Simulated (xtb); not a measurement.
## SnH3S: frequency calculation

System: SnH3S, multiplicity 2.
Method: GFN2-xTB (xtb 6.7.1).

The geometry was optimised with GFN2-xTB.

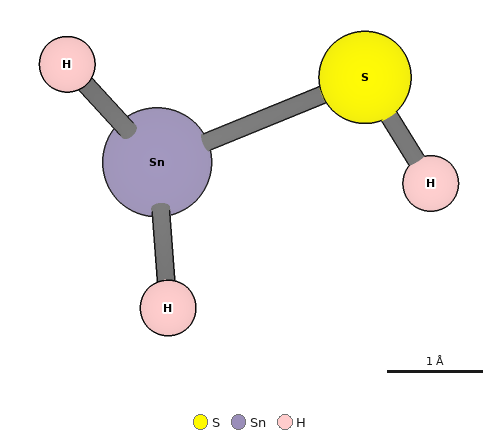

The input geometry (ball-and-stick view, seen on its broad side). Sticks mark near contacts. Bond lengths as drawn: H–S 1.32 Å, H–Sn 1.81 to 1.82 Å and S–Sn 2.47 Å.

The input (input.xyz):
```
5

S      0.90400    -0.78434     1.05162
Sn     0.13076     0.27195    -1.04115
H     -0.02027    -1.73219     1.10155
H     -1.63191     0.30486    -0.57333
H      0.61742     1.93972    -0.53869
```

File detailed.inp:
```
$hess
   step=0.05
$end
```

Run as:
```bash
xtb input.xyz --gfn2 --input detailed.inp -u 1 --hess -P 1 > xtb.out
```

What the program printed:
```
* xtb version 6.7.1
   ID    Z sym.   atoms
    1   16 S      1
    2   50 Sn     2
    3    1 H      3-5

           -------------------------------------------------
          |                Calculation Setup                |
           -------------------------------------------------

          program call               : xtb input.xyz --gfn2 --input detailed.inp -u 1 --hess -P 1
          coordinate file            : input.xyz
          omp threads                :                     1

           -------------------------------------------------
          |                 G F N 2 - x T B                 |
           -------------------------------------------------

      * Hamiltonian:
        H0-scaling (s, p, d)           1.850000    2.230000    2.230000
        zeta-weighting                 0.500000
      * Dispersion:
        s8                             2.700000
        a1                             0.520000
        a2                             5.000000
        s9                             5.000000
      * Repulsion:
        kExp                           1.500000    1.000000
        rExp                           1.000000
      * Coulomb:
        alpha                          2.000000
        third order                    shell-resolved
        anisotropic                    true
        a3                             3.000000
        a5                             4.000000
        cn-shift                       1.200000
        cn-exp                         4.000000
        max-rad                        5.000000

          ...................................................
          :                      SETUP                      :
          :.................................................:
          :  # basis functions                  23          :
          :  # atomic orbitals                  21          :
          :  # shells                            9          :
          :  # electrons                        13          :
          :  max. iterations                   250          :
          :  Hamiltonian                  GFN2-xTB          :
          :  restarted?                      false          :
          :  GBSA solvation                  false          :
          :  PC potential                    false          :
          :  electronic temp.          300.0000000     K    :
          :  accuracy                    1.0000000          :
          :  -> integral cutoff          0.2500000E+02      :
          :  -> integral neglect         0.1000000E-07      :
          :  -> SCF convergence          0.1000000E-05 Eh   :
          :  -> wf. convergence          0.1000000E-03 e    :
          :  Broyden damping             0.4000000          :
          :  net charge                          0          :
          :  unpaired electrons                  1          :
          ...................................................

 iter      E             dE          RMSdq      gap      omega  full diag
   1     -6.7286354 -0.672864E+01  0.652E+00    3.83       0.0  T
   2     -6.7417648 -0.131294E-01  0.175E+01    4.71       1.0  T
   3     -6.7878131 -0.460483E-01  0.149E+01    4.97       1.0  T
   4     -6.8762499 -0.884368E-01  0.655E+00    5.29       1.0  T
   5     -6.8704686  0.578131E-02  0.308E+00    4.74       1.0  T
   6     -6.8815361 -0.110675E-01  0.171E+00    4.80       1.0  T
   7     -6.8844005 -0.286439E-02  0.892E-01    4.97       1.0  T
   8     -6.8853273 -0.926790E-03  0.424E-01    4.94       1.0  T
   9     -6.8855323 -0.205031E-03  0.581E-02    4.92       1.0  T
  10     -6.8855332 -0.885072E-06  0.481E-02    4.92       1.0  T
  11     -6.8855353 -0.213791E-05  0.188E-02    4.92       2.4  T
  12     -6.8855354 -0.131246E-06  0.907E-03    4.92       4.9  T
  13     -6.8855355 -0.274679E-07  0.292E-03    4.92      15.3  T
  14     -6.8855355 -0.422098E-08  0.137E-03    4.92      32.7  T
  15     -6.8855355 -0.237699E-08  0.213E-04    4.92     209.5  T
  16     -6.8855355  0.684253E-11  0.115E-04    4.92     389.9  T

   *** convergence criteria satisfied after 16 iterations ***

         #    Occupation            Energy/Eh            Energy/eV
      -------------------------------------------------------------
         1        2.0000           -0.7941632             -21.6103
         2        2.0000           -0.7172680             -19.5179
         3        2.0000           -0.5017327             -13.6528
         4        2.0000           -0.4364146             -11.8754
         5        2.0000           -0.4314461             -11.7402
         6        2.0000           -0.4081931             -11.1075
         7        1.0000           -0.3847772             -10.4703 (HOMO)
         8                         -0.2039883              -5.5508 (LUMO)
         9                         -0.1934764              -5.2648
        10                         -0.1698653              -4.6223
        11                         -0.1192398              -3.2447
        12                         -0.0933624              -2.5405
       ...                                ...                  ...
        21                          0.5717115              15.5571
      -------------------------------------------------------------
                  HL-Gap            0.1807889 Eh            4.9195 eV
             Fermi-level           -0.3454339 Eh           -9.3997 eV

 SCC (total)                   0 d,  0 h,  0 min,  0.003 sec
 SCC setup                      ...        0 min,  0.000 sec (  2.483%)
 Dispersion                     ...        0 min,  0.000 sec (  0.646%)
 classical contributions        ...        0 min,  0.000 sec (  0.349%)
 integral evaluation            ...        0 min,  0.000 sec ( 14.177%)
 iterations                     ...        0 min,  0.002 sec ( 60.374%)
 molecular gradient             ...        0 min,  0.001 sec ( 19.854%)
 printout                       ...        0 min,  0.000 sec (  1.910%)

         :::::::::::::::::::::::::::::::::::::::::::::::::::::
         ::                     SUMMARY                     ::
         :::::::::::::::::::::::::::::::::::::::::::::::::::::
         :: total energy              -6.871584533354 Eh    ::
         :: gradient norm              0.000102633220 Eh/a0 ::
         :: HOMO-LUMO gap              4.919517564724 eV    ::
         ::.................................................::
         :: SCC energy                -6.885535186290 Eh    ::
         :: -> isotropic ES            0.003865300422 Eh    ::
         :: -> anisotropic ES          0.001209895375 Eh    ::
         :: -> anisotropic XC          0.001123629947 Eh    ::
         :: -> dispersion             -0.002553607860 Eh    ::
         :: repulsion energy           0.013950652936 Eh    ::
         :: add. restraining           0.000000000000 Eh    ::
         :: total charge              -0.000000000000 e     ::
         :::::::::::::::::::::::::::::::::::::::::::::::::::::

           -------------------------------------------------
          |                Numerical Hessian                |
           -------------------------------------------------
step length          :   0.05000
SCC accuracy         :   0.30000
Hessian scale factor :   1.00000
frozen atoms in %    :   0.00000    0
RMS gradient         :   0.00010
estimated CPU  time      0.00 min

writing file <hessian>.

 projected vibrational frequencies (cm⁻¹)
eigval :       -0.00    -0.00    -0.00     0.00     0.00     0.00
eigval :      227.86   291.70   327.84   400.13   569.75   591.13
eigval :     1073.13  1293.76  2446.87
           -------------------------------------------------
          |                Property Printout                |
           -------------------------------------------------

    * Orbital Energies and Occupations

         #    Occupation            Energy/Eh            Energy/eV
      -------------------------------------------------------------
         1        2.0000           -0.7941638             -21.6103
         2        2.0000           -0.7172676             -19.5178
         3        2.0000           -0.5017324             -13.6528
         4        2.0000           -0.4364149             -11.8755
         5        2.0000           -0.4314461             -11.7402
         6        2.0000           -0.4081928             -11.1075
         7        1.0000           -0.3847772             -10.4703 (HOMO)
         8                         -0.2039886              -5.5508 (LUMO)
         9                         -0.1934767              -5.2648
        10                         -0.1698653              -4.6223
        11                         -0.1192401              -3.2447
        12                         -0.0933626              -2.5405
        13                         -0.0763829              -2.0785
        14                         -0.0704352              -1.9166
        15                         -0.0193586              -0.5268
        16                          0.0038494               0.1047
        17                          0.0137022               0.3729
        18                          0.0860493               2.3415
       ...                                ...                  ...
        21                          0.5717115              15.5571
      -------------------------------------------------------------
                  HL-Gap            0.1807886 Eh            4.9195 eV
             Fermi-level           -0.3454340 Eh           -9.3997 eV

     #   Z          covCN         q      C6AA      α(0)
     1  16 S        1.795    -0.275   152.890    20.812
     2  50 Sn       2.628     0.205   390.695    39.176
     3   1 H        0.923     0.175     1.235     1.738
     4   1 H        0.873    -0.060     4.354     3.267
     5   1 H        0.883    -0.046     3.999     3.130

 Mol. C6AA /au·bohr⁶  :       1384.439250
 Mol. C8AA /au·bohr⁸  :     105777.388043
 Mol. α(0) /au        :         68.123133

Wiberg/Mayer (AO) data.
largest (>0.10) Wiberg bond orders for each atom

 ---------------------------------------------------------------------------
     #   Z sym  total        # sym  WBO       # sym  WBO       # sym  WBO
 ---------------------------------------------------------------------------
     1  16 S    2.153 --     2 Sn   0.975     3 H    0.943     4 H    0.118
                             5 H    0.118
     2  50 Sn   2.519 --     1 S    0.975     5 H    0.760     4 H    0.759
     3   1 H    0.969 --     1 S    0.943
     4   1 H    0.966 --     2 Sn   0.759     1 S    0.118
     5   1 H    0.969 --     2 Sn   0.760     1 S    0.118
 ---------------------------------------------------------------------------

Topologies differ in total number of bonds
Writing topology from bond orders to xtbtopo.mol

molecular dipole:
                 x           y           z       tot (Debye)
 q only:       -0.295      -0.261      -0.474
   full:       -0.149      -0.593      -1.011       3.004
molecular quadrupole (traceless):
                xx          xy          yy          xz          yz          zz
 q only:       -1.938       0.982       1.227      -1.787      -0.574       0.711
  q+dip:       -2.094       1.964       0.760      -4.054       1.170       1.333
   full:       -2.965       1.824       0.497      -3.708       0.294       2.468

           -------------------------------------------------
          |               Frequency Printout                |
           -------------------------------------------------
 projected vibrational frequencies (cm⁻¹)
eigval :       -0.00    -0.00    -0.00     0.00     0.00     0.00
eigval :      227.86   291.70   327.84   400.13   569.75   591.13
eigval :     1073.13  1293.76  2446.87
 reduced masses (amu)
   1: 33.84   2: 57.95   3: 99.27   4:110.49   5: 55.41   6: 35.85   7:  4.33   8: 42.47
   9:  8.51  10:  1.65  11:  3.22  12:  2.10  13:  2.10  14:  2.25  15:  1.95
 IR intensities (km·mol⁻¹)
   1: 14.89   2:  3.36   3:  0.22   4:  0.43   5:  1.07   6: 16.16   7: 32.55   8: 21.64
   9: 16.93  10:  9.82  11: 24.05  12:157.54  13:682.59  14:349.40  15: 84.76
Molecule has no symmetry elements
It seems to be the C1 point group
 Raman intensities (Ä⁴*amu⁻¹)
   1:  0.00   2:  0.00   3:  0.00   4:  0.00   5:  0.00   6:  0.00   7:  0.00   8:  0.00
   9:  0.00  10:  0.00  11:  0.00  12:  0.00  13:  0.00  14:  0.00  15:  0.00
 output can be read by thermo (or use thermo option).
 writing <g98.out> molden fake output.
 recommended (thermochemical) frequency scaling factor: 1.0
           -------------------------------------------------
          |             Thermodynamic Functions             |
           -------------------------------------------------

c1  symmetry found (for desy threshold:  0.10E+00) used in thermo

          ...................................................
          :                      SETUP                      :
          :.................................................:
          :  # frequencies                           9      :
          :  # imaginary freq.                       0      :
          :  linear?                             false      :
          :  only rotor calc.                    false      :
          :  symmetry                               c1      :
          :  rotational number                       1      :
          :  scaling factor                  1.0000000      :
          :  rotor cutoff                   50.0000000 cm⁻¹ :
          :  imag. cutoff                  -20.0000000 cm⁻¹ :
          :.................................................:

    mode    ω/cm⁻¹     T·S(HO)/kcal·mol⁻¹    T·S(FR)/kcal·mol⁻¹   T·S(vib)
   ------------------------------------------------------------------------
       1    227.86    -0.56521 ( 99.77%)    -0.60704 (  0.23%)    -0.56531
       2    291.70    -0.43651 ( 99.91%)    -0.53391 (  0.09%)    -0.43659
   ------------------------------------------------------------------------

   temp. (K)  partition function   enthalpy   heat capacity  entropy
                                   cal/mol     cal/K/mol   cal/K/mol   J/K/mol
 298.15  VIB   3.34                 1271.536      9.179      6.661
         ROT  0.358E+05              888.752      2.981     23.819
         INT  0.120E+06             2160.288     12.160     30.481
         TR   0.185E+28             1481.254      4.968     40.983
         TOT                        3641.5423    17.1281    71.4635   299.0031

       T/K    H(0)-H(T)+PV         H(T)/Eh          T*S/Eh         G(T)/Eh
   ------------------------------------------------------------------------
    298.15    0.580317E-02    0.222565E-01    0.339546E-01   -0.116981E-01
   ------------------------------------------------------------------------

         :::::::::::::::::::::::::::::::::::::::::::::::::::::
         ::                  THERMODYNAMIC                  ::
         :::::::::::::::::::::::::::::::::::::::::::::::::::::
         :: total free energy          -6.883282626631 Eh   ::
         ::.................................................::
         :: total energy               -6.871584533370 Eh   ::
         :: zero point energy           0.016453334948 Eh   ::
         :: G(RRHO) w/o ZPVE           -0.028151428209 Eh   ::
         :: G(RRHO) contrib.           -0.011698093261 Eh   ::
         :::::::::::::::::::::::::::::::::::::::::::::::::::::

           -------------------------------------------------
          | TOTAL ENERGY               -6.871584533370 Eh   |
          | TOTAL ENTHALPY             -6.849328031454 Eh   |
          | TOTAL FREE ENERGY          -6.883282626631 Eh   |
          | GRADIENT NORM               0.000102982162 Eh/α |
          | HOMO-LUMO GAP               4.919508763675 eV   |
           -------------------------------------------------

------------------------------------------------------------------------
------------------------------------------------------------------------
 total:
 *  cpu-time:     0 d,  0 h,  0 min,  0.076 sec
 * ratio c/w:     1.000 speedup
 SCF:
 *  cpu-time:     0 d,  0 h,  0 min,  0.003 sec
 * ratio c/w:     0.999 speedup
 analytical hessian:
 *  cpu-time:     0 d,  0 h,  0 min,  0.063 sec
 * ratio c/w:     1.000 speedup
```

File vibspectrum:
```
$vibrational spectrum
#  mode     symmetry     wave number   IR intensity    selection rules
#                         cm**(-1)      (km*mol⁻¹)        IR
     1                      -0.00         0.00000          -
     2                      -0.00         0.00000          -
     3                      -0.00         0.00000          -
     4                       0.00         0.00000          -
     5                       0.00         0.00000          -
     6                       0.00         0.00000          -
     7        a            227.86        32.54555         YES
     8        a            291.70        21.63570         YES
     9        a            327.84        16.93123         YES
    10        a            400.13         9.81729         YES
    11        a            569.75        24.05397         YES
    12        a            591.13       157.53967         YES
    13        a           1073.13       682.58698         YES
    14        a           1293.76       349.40297         YES
    15        a           2446.87        84.75861         YES
$end
```

Standard error:
```
normal termination of xtb
```

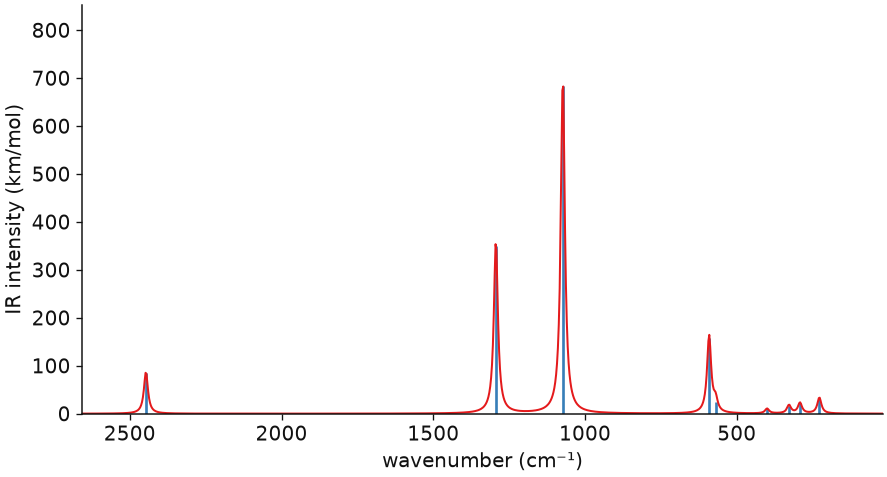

Harmonic infrared spectrum, unscaled: sticks (degenerate modes added up, dark ones marked on the axis) with a Lorentzian envelope of 16 cm⁻¹ full width, scaled to the tallest stick. 9 modes from 228 to 2447 cm⁻¹, none imaginary. The strongest line is at 1073 cm⁻¹ (683 km/mol). All modes, in cm⁻¹ (km/mol): 228 (33), 292 (22), 328 (16.9), 400 (9.8), 570 (24), 591 (158), 1073 (683), 1294 (349), 2447 (85).

Key numbers:

```csv
quantity,value
outcome,converged
electrons treated,13
total energy,−6.871585 hartree
dispersion energy,−0.002554 hartree
basis functions,23
zero-point energy,0.016453 hartree
dipole moment,3.00 D
"wavenumbers, lowest and highest",228 and 2447 cm⁻¹
hardware,"1 thread of Intel Xeon @ 2.70GHz, 189 GiB of memory available, shared host"
peak memory,0.07 GiB
```

Remarks:

Settings chosen away from the usual ones: method = gfn2-xtb; task = frequencies; x = {"hess_step": 0.05}; geo = {"prev": "A"}. These settings are looser than, or depart from, a standard set-up, so the numbers are not reference values for this system. The record of the run, not the program, notes: no spin polarisation: high-spin states lie too high.
